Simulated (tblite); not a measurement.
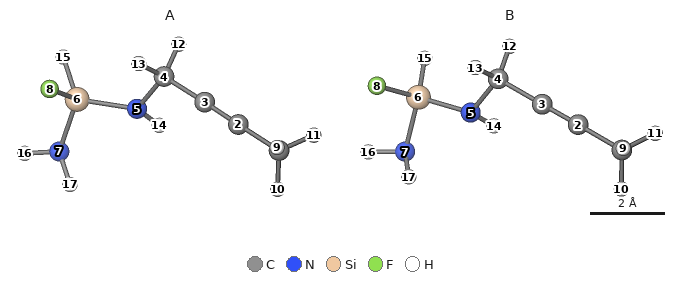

Two geometries of C$_{4}$H$_{9}$FN$_{2}$Si, drawn at one scale. One is the start of a relaxation, the other its converged end. A ball-and-stick model, seen at a tilt.

Theory: GFN2-xTB geometry optimisation, gas phase (tblite 0.8.0). 

Which geometry has the lower energy?

Answer. Structure A is the relaxed one. The largest move after the best rigid fit is that of an H atom, 0.68 Å. By element the largest moves are H 0.68 Å, F 0.58 Å, N 0.28 Å, C 0.24 Å, Si 0.16 Å. Among the contacts that change: N–Si 1.673 → 1.713 Å, C–C 1.483 → 1.453 Å, C–H 1.084 → 1.102 Å, F–Si 1.603 → 1.621 Å. Bond angles that change, for instance: Si–N–H 105.5° → 119.2°, Si–N–H 107.0° → 118.1°, F–Si–H 114.0° → 102.9°. The energy falls by 11.8 kcal/mol in 106 geometry steps.

The GFN2-xTB geometry optimisation behind this (17 atoms in its input) took 1.2 s on one thread of Arm Neoverse N1, with a peak memory of 0.18 GiB. The host was shared, so the time is rough.
